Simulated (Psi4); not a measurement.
# Run report: BH$_{2}$Br, excited-state calculation

The run: excited-state calculation of BH$_{2}$Br, SMILES BBr. Method and program: CIS/jun-cc-pVTZ, RHF (Psi4 1.11).

The atoms were displaced at random from an optimised geometry.

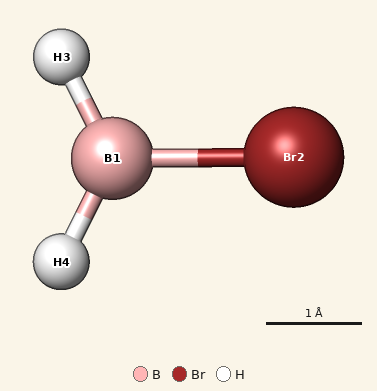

The structure as given in the input (ball-and-stick view, seen on its broad side; atoms are numbered from 1 in the order of the input).

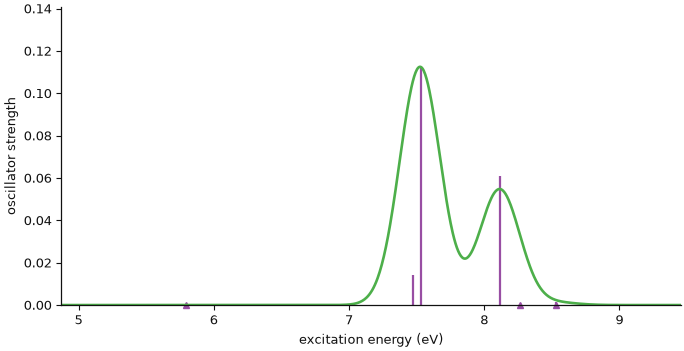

Computed excitations as sticks (degenerate states added up, dark ones marked on the axis), with a Gaussian envelope of 0.35 eV full width at half maximum, scaled to the tallest. Of the 6 states the lowest lies at 5.79 eV (f = 0.000); the strongest line is at 7.53 eV, or 165 nm (f = 0.112).

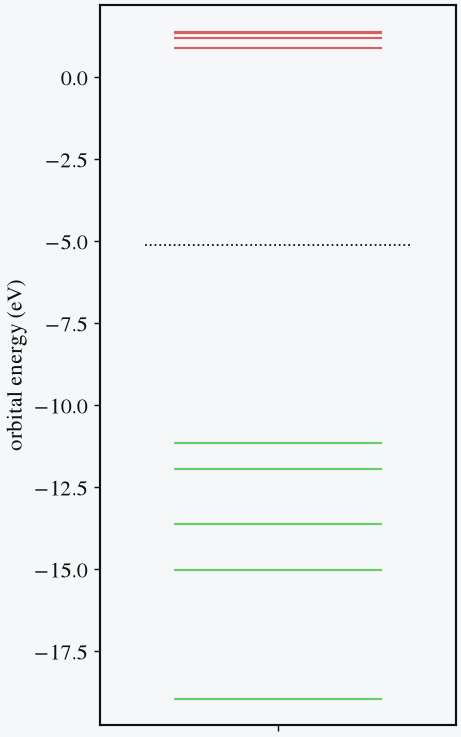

Orbital energies near the frontier (SCF reference); the dotted line parts filled from empty levels, and levels within 0.02 eV of each other stand side by side. Highest filled −11.15 eV, lowest empty 0.90 eV, 12.05 eV apart.

These pictures come from the run below.

### The input (run.py)
```python
import psi4

psi4.set_memory(1600000000)
psi4.set_num_threads(1)
psi4.set_output_file('run.log', False)

geom = psi4.geometry("""
0 1
B
Br 1 1.920333
H 1 1.207264 2 116.8764
H 1 1.213683 3 126.42742 2 -176.27906
symmetry c1
""")

psi4.set_options({
    'basis': 'jun-cc-pVTZ',
    'reference': 'rhf',
    'save_jk': True,
})

from psi4.driver.procrouting.response.scf_response import tdscf_excitations
result, w = psi4.energy('scf', molecule=geom, return_wfn=True)
states = tdscf_excitations(w, states=6, tda=True)
for k, s in enumerate(states, 1):
    print(f"root {k}: {s['EXCITATION ENERGY'] * 27.211386:.4f} eV  f = {s['OSCILLATOR STRENGTH (LEN)']:.4f}  {s['SYMMETRY']}")
print(f'scf energy: {result:.10f} Eh')
for k, v in sorted(psi4.core.scalar_variables().items()):
    print(f'{k:45s} {v:18.10f}')
```

Command:
```bash
python run.py
```

### What the program printed
```
h
    h
    h

    -----------------------------------------------------------------------

    Memory:     1.5 GiB
    Threads:    1
                ecpint, einsums, f̶o̶r̶t̶e̶, gauxc, gcp, g̶d̶m̶a̶, geometric, g̶p̶u̶_̶d̶f̶c̶c̶,
                i̶n̶t̶e̶g̶r̶a̶t̶o̶r̶x̶x̶, i̶p̶i̶, libefp, m̶d̶i̶, m̶p̶2̶d̶, m̶r̶c̶c̶, ooo,
                o̶p̶e̶n̶f̶e̶r̶m̶i̶o̶n̶p̶s̶i̶4̶, pcmsolver, p̶s̶i̶4̶f̶o̶c̶k̶c̶i̶, p̶s̶i̶x̶a̶s̶,
                p̶y̶e̶i̶n̶s̶u̶m̶s̶, r̶e̶s̶p̶, s̶i̶m̶i̶n̶t̶, s̶n̶s̶m̶p̶2̶,
                v̶2̶r̶d̶m̶_̶c̶a̶s̶s̶c̶f̶

   => Loading Basis Set <=

    Name: JUN-CC-PVTZ
    Role: ORBITAL
    Keyword: BASIS

         ---------------------------------------------------------
                                   SCF
                              RHF Reference
                        1 Threads,   1525 MiB Core
         ---------------------------------------------------------

  ==> Geometry <==

    Molecular point group: c1
    Full point group: C1

    Geometry (in Angstrom), charge = 0, multiplicity = 1:

       Center              X                  Y                   Z               Mass
    ------------   -----------------  -----------------  -----------------  -----------------
         B           -0.000694672876     0.000071418428    -1.636354030634    11.009305360000
         BR          -0.000694672876     0.000071418428     0.283978969366    78.918337600000
         H           -0.000694672876     1.076931361750    -2.182118657709     1.007825032230
         H            0.062679930635    -1.083303986667    -2.179776348683     1.007825032230

  Running in c1 symmetry.

  Rotational constants: A =      7.15774  B =      0.37104  C =      0.35278 [cm^-1]
  Rotational constants: A = 214583.64456  B =  11123.63784  C =  10576.10878 [MHz]
  Nuclear repulsion =   66.602867677697162

  Charge       = 0
  Multiplicity = 1
  Electrons    = 42
  Nalpha       = 21
  Nbeta        = 21

  ==> Algorithm <==

  SCF Algorithm Type is DF.
  DIIS enabled.
  MOM disabled.
  Fractional occupation disabled.
  Guess Type is SAD.
  Energy threshold   = 1.00e-06
  Density threshold  = 1.00e-06
  Integral threshold = 1.00e-12

  ==> Primary Basis <==

  Basis Set: JUN-CC-PVTZ
    Blend: JUN-CC-PVTZ
    Number of shells: 43
    Number of basis functions: 119
    Number of Cartesian functions: 134
    Spherical Harmonics?: true
    Max angular momentum: 3

   => Loading Basis Set <=

    Name: (JUN-CC-PVTZ AUX)
    Role: JKFIT
    Keyword: DF_BASIS_SCF

  ==> Integral Setup <==

  DFHelper Memory: AOs need 0.046 GiB; user supplied 1.118 GiB.
  SCF_SUBTYPE=INCORE selected. In-core MEM_DF algorithm will be used.
  Using in-core AOs.

  ==> MemDFJK: Density-Fitted J/K Matrices <==

    J tasked:                   Yes
    K tasked:                   Yes
    wK tasked:                   No
    Memory [MiB]:              1144
    Algorithm:                 Core
    Schwarz Cutoff:           1E-12
    Mask sparsity (%):       0.0000
    Fitting Condition:        1E-10

   => Auxiliary Basis Set <=

  Basis Set: (JUN-CC-PVTZ AUX)
    Blend: JUN-CC-PVTZ-JKFIT
    Number of shells: 106
    Number of basis functions: 394
    Number of Cartesian functions: 500
    Spherical Harmonics?: true
    Max angular momentum: 4

  Minimum eigenvalue in the overlap matrix is 5.2357980018E-04.
  Reciprocal condition number of the overlap matrix is 8.0194144864E-05.
    Using symmetric orthogonalization.

  ==> Pre-Iterations <==

  SCF Guess: Superposition of Atomic Densities via on-the-fly atomic UHF (no occupation information).

   -------------------------
    Irrep   Nso     Nmo
   -------------------------
     A        119     119
   -------------------------
    Total     119     119
   -------------------------

  ==> Iterations <==

                           Total Energy        Delta E     RMS |[F,P]|

   @DF-RHF iter SAD: -2596.09453055216773   -2.59609e+03   0.00000e+00
   @DF-RHF iter   1: -2598.16913203099512   -2.07460e+00   7.92131e-03 ADIIS/DIIS
   @DF-RHF iter   2: -2598.29699340426214   -1.27861e-01   3.79559e-03 ADIIS/DIIS
   @DF-RHF iter   3: -2598.33361177950383   -3.66184e-02   1.95338e-04 ADIIS/DIIS
   @DF-RHF iter   4: -2598.33410274257039   -4.90963e-04   6.45659e-05 DIIS
   @DF-RHF iter   5: -2598.33418372722736   -8.09847e-05   2.21183e-05 DIIS
   @DF-RHF iter   6: -2598.33419954678402   -1.58196e-05   5.65917e-06 DIIS
   @DF-RHF iter   7: -2598.33420073215575   -1.18537e-06   1.26487e-06 DIIS
   @DF-RHF iter   8: -2598.33420078029576   -4.81400e-08   2.75612e-07 DIIS
  Energy and wave function converged.

  ==> Post-Iterations <==

    Orbital Energies [Eh]
    ---------------------

    Doubly Occupied:

       1A   -490.023935     2A    -65.164646     3A    -58.519378
       4A    -58.519001     5A    -58.518608     6A     -9.838191
       7A     -7.679138     8A     -7.447961     9A     -7.445117
      10A     -7.443366    11A     -3.190917    12A     -3.189625
      13A     -3.187483    14A     -3.184050    15A     -3.183820
      16A     -1.028296    17A     -0.696482    18A     -0.552320
      19A     -0.500333    20A     -0.439141    21A     -0.409904

    Virtual:

      22A      0.033169    23A      0.044283    24A      0.049681
      25A      0.050953    26A      0.078216    27A      0.102355
      28A      0.119513    29A      0.119759    30A      0.151038
      31A      0.160672    32A      0.173498    33A      0.203760
      34A      0.213242    35A      0.227092    36A      0.265104
      37A      0.296643    38A      0.302662    39A      0.316101
      40A      0.316228    41A      0.344828    42A      0.358591
      43A      0.374097    44A      0.399052    45A      0.410458
      46A      0.447913    47A      0.564109    48A      0.580150
      49A      0.583515    50A      0.604016    51A      0.604790
      52A      0.614466    53A      0.633818    54A      0.694782
      55A      0.756748    56A      0.805118    57A      0.813668
      58A      0.874908    59A      0.881005    60A      0.925881
      61A      0.938426    62A      0.995401    63A      1.083087
      64A      1.125833    65A      1.171526    66A      1.270290
      67A      1.346368    68A      1.424056    69A      1.568539
      70A      1.607708    71A      1.700666    72A      1.740501
      73A      1.760786    74A      1.762123    75A      1.795827
      76A      1.799840    77A      1.867109    78A      1.917145
      79A      1.942418    80A      2.066058    81A      2.096897
      82A      2.159532    83A      2.176693    84A      2.178458
      85A      2.186070    86A      2.196001    87A      2.239743
      88A      2.254166    89A      2.264429    90A      2.286614
      91A      2.331782    92A      2.333952    93A      2.405955
      94A      2.527325    95A      2.673487    96A      2.719275
      97A      2.761240    98A      2.822510    99A      3.192828
     100A      3.284912   101A      3.342486   102A      3.643816
     103A      3.812663   104A      3.824823   105A      3.911193
     106A      4.164004   107A      4.173307   108A      4.239053
     109A      4.406700   110A      4.516411   111A      4.527847
     112A      4.617968   113A      4.652415   114A      4.672840
     115A      4.882503   116A      4.910373   117A      5.156894
     118A      5.410322   119A      8.730884

    Final Occupation by Irrep:
              A
    DOCC [    21 ]
    NA   [    21 ]
    NB   [    21 ]

  @DF-RHF Final Energy: -2598.33420078029576

   => Energetics <=

    Nuclear Repulsion Energy =             66.6028676776971622
    One-Electron Energy =               -3749.5509716785809360
    Two-Electron Energy =                1084.6139032205876447
    Total Energy =                      -2598.3342007802957596

Computation Completed

Properties will be evaluated at   0.000000,   0.000000,   0.000000 [a0]

Properties computed using the SCF density matrix

 Multipole Moments:

 ------------------------------------------------------------------------------------
     Multipole            Electronic (a.u.)      Nuclear  (a.u.)        Total (a.u.)
 ------------------------------------------------------------------------------------

 L = 1.  Multiply by 2.5417464519 to convert [e a0] to [Debye]
 Dipole X            :         -0.0774552            0.0646255           -0.0128297
 Dipole Y            :          0.0090798           -0.0066441            0.0024357
 Dipole Z            :          4.4757603           -4.9216050           -0.4458448
 Magnitude           :                                                    0.4460360

 ------------------------------------------------------------------------------------

	total time  =          5 seconds =       0.08 minutes

******************************************************************************************
**********                               WARNING                                **********
**********       The names of excited state variables changed between 1.5       **********
**********     and 1.6. For a quick solution, remove the symmetry specifier     **********
**********   from the variable name. For full details, see 'Notes on Psivars'   **********
**********                        in the documentation.                         **********
******************************************************************************************

         ---------------------------------------------------------
                         TDSCF excitation energies
         ---------------------------------------------------------

  ==> Options <==

     Residual threshold  : 1.0000e-04
     Initial guess       : denominators
     Reference           : RHF
     Solver type         : TDA (Davidson)

  ==> Requested Excitations <==

      6 singlet states with A symmetry

  ==> Seeking the lowest 6 singlet states with A symmetry

                         Generalized Davidson Solver

  ==> Options <==

    Max number of iterations        = 60
    Eigenvector tolerance           = 1.0000e-04
    Max number of expansion vectors = 1200

  => Iterations <=
                           Max[D[value]]     Max[|R|]   # vectors
  DavidsonSolver iter   1:   3.40686e-01  1.07706e-01     24
  DavidsonSolver iter   2:   2.25948e-02  4.60808e-02     30
  DavidsonSolver iter   3:   4.77713e-03  1.05425e-01     36
  DavidsonSolver iter   4:   1.90813e-02  5.04687e-02     42
  DavidsonSolver iter   5:   3.62186e-03  9.63074e-03     48
  DavidsonSolver iter   6:   6.09313e-05  1.40049e-03     54
  DavidsonSolver iter   7:   1.58616e-06  3.05369e-04     59
  DavidsonSolver iter   8:   8.45132e-08  8.91142e-05     63      Converged

******************************************************************************************
**********                               WARNING                                **********
**********  Length-gauge rotatory strengths are **NOT** gauge-origin invariant  **********
******************************************************************************************

                                    Excitation Energy         Total Energy        Oscillator Strength             Rotatory Strength
     #   Sym: GS->ES (Trans)        au              eV              au          au (length)    au (velocity)    au (length)    au (velocity)
    ---- -------------------- --------------- --------------- --------------- --------------- --------------- --------------- ---------------
     1        A->A (1 A)       0.21288         5.79274        -2598.12132      0.0000          0.0000         -0.0000         -0.0000
     2        A->A (1 A)       0.27451         7.46985        -2598.05969      0.0142          0.0071          0.0005         -0.0001
     3        A->A (1 A)       0.27678         7.53156        -2598.05742      0.1125          0.0188         -0.0008         -0.0002
     4        A->A (1 A)       0.29815         8.11320        -2598.03605      0.0608          0.0644          0.0006          0.0007
     5        A->A (1 A)       0.30368         8.26352        -2598.03052      0.0005          0.0003         -0.0002         -0.0003
     6        A->A (1 A)       0.31362         8.53408        -2598.02058      0.0013          0.0158         -0.0001         -0.0001

Contributing excitations
Only contributions with abs(coeff) > 1.00e-01 will be printed:

Excited State    1 (1 A):   0.21288 au   214.03 nm f = 0.0000
  Sums of squares: Xssq =  1.000000e+00
     18a  ->  22a    -0.181666 ( 3.300%)
     18a  ->  26a    -0.194148 ( 3.769%)
     21a  ->  22a    -0.698364 (48.771%)
     21a  ->  26a    -0.624497 (39.000%)
     21a  ->  29a    -0.116892 ( 1.366%)
     21a  ->  35a     0.118586 ( 1.406%)

Excited State    2 (1 A):   0.27451 au   165.98 nm f = 0.0142
  Sums of squares: Xssq =  1.000000e+00
     19a  ->  22a     0.650749 (42.347%)
     19a  ->  26a     0.630051 (39.696%)
     19a  ->  29a     0.117318 ( 1.376%)
     19a  ->  35a    -0.103858 ( 1.079%)
     19a  ->  44a    -0.107248 ( 1.150%)
     20a  ->  22a     0.243951 ( 5.951%)
     20a  ->  26a     0.202827 ( 4.114%)

Excited State    3 (1 A):   0.27678 au   164.62 nm f = 0.1125
  Sums of squares: Xssq =  1.000000e+00
     19a  ->  22a    -0.228965 ( 5.243%)
     19a  ->  26a    -0.219223 ( 4.806%)
     19a  ->  34a    -0.105272 ( 1.108%)
     19a  ->  36a     0.113710 ( 1.293%)
     20a  ->  22a     0.691949 (47.879%)
     20a  ->  26a     0.574838 (33.044%)
     20a  ->  35a    -0.106967 ( 1.144%)

Excited State    4 (1 A):   0.29815 au   152.82 nm f = 0.0608
  Sums of squares: Xssq =  1.000000e+00
     21a  ->  23a     0.689318 (47.516%)
     21a  ->  24a     0.540608 (29.226%)
     21a  ->  27a     0.113877 ( 1.297%)
     21a  ->  30a     0.191736 ( 3.676%)
     21a  ->  31a    -0.367524 (13.507%)
     21a  ->  36a    -0.131696 ( 1.734%)

Excited State    5 (1 A):   0.30368 au   150.04 nm f = 0.0005
  Sums of squares: Xssq =  1.000000e+00
     18a  ->  22a    -0.647155 (41.881%)
     18a  ->  26a    -0.647315 (41.902%)
     18a  ->  29a    -0.117947 ( 1.391%)
     18a  ->  44a     0.143947 ( 2.072%)
     21a  ->  22a     0.265497 ( 7.049%)
     21a  ->  35a    -0.101381 ( 1.028%)

Excited State    6 (1 A):   0.31362 au   145.28 nm f = 0.0013
  Sums of squares: Xssq =  1.000000e+00
     21a  ->  23a    -0.232850 ( 5.422%)
     21a  ->  24a     0.562635 (31.656%)
     21a  ->  27a    -0.608724 (37.055%)
     21a  ->  31a     0.106925 ( 1.143%)
     21a  ->  34a    -0.316417 (10.012%)
     21a  ->  36a     0.331632 (10.998%)

******************************************************************************************
**********                               WARNING                                **********
**********       The names of excited state variables changed between 1.5       **********
**********     and 1.6. For a quick solution, remove the symmetry specifier     **********
**********   from the variable name. For full details, see 'Notes on Psivars'   **********
**********                        in the documentation.                         **********
******************************************************************************************
```

### Standard output
```
root 1: 5.7927 eV  f = 0.0000  A
root 2: 7.4699 eV  f = 0.0142  A
root 3: 7.5316 eV  f = 0.1125  A
root 4: 8.1132 eV  f = 0.0608  A
root 5: 8.2635 eV  f = 0.0005  A
root 6: 8.5341 eV  f = 0.0013  A
scf energy: -2598.3342007803 Eh
CURRENT ENERGY                                  -2598.3342007803
CURRENT REFERENCE ENERGY                        -2598.3342007803
DD SOLVATION ENERGY                                 0.0000000000
HF KINETIC ENERGY                                2598.2509939692
HF POTENTIAL ENERGY                             -5196.5851947495
HF TOTAL ENERGY                                 -2598.3342007803
HF VIRIAL RATIO                                     2.0000320242
NUCLEAR REPULSION ENERGY                           66.6028676777
ONE-ELECTRON ENERGY                             -3749.5509716786
PCM POLARIZATION ENERGY                             0.0000000000
PE ENERGY                                           0.0000000000
SCF ITERATION ENERGY                            -2598.3342007803
SCF ITERATIONS                                      8.0000000000
SCF TOTAL ENERGY                                -2598.3342007803
TWO-ELECTRON ENERGY                              1084.6139032206
```

### Results in brief

| quantity | value |
| --- | --- |
| outcome | converged |
| total energy | −2598.334201 hartree |
| basis functions | 119 |
| HOMO of the SCF reference | −11.15 eV |
| LUMO of the SCF reference | 0.90 eV |
| lowest excitation | 5.79 eV |
| hardware | 1 thread of Intel Xeon @ 2.50GHz (Skylake/Cascade Lake), 64 GiB of memory available, shared host |
| wall time | 9.6 s |
| peak memory | 0.63 GiB |
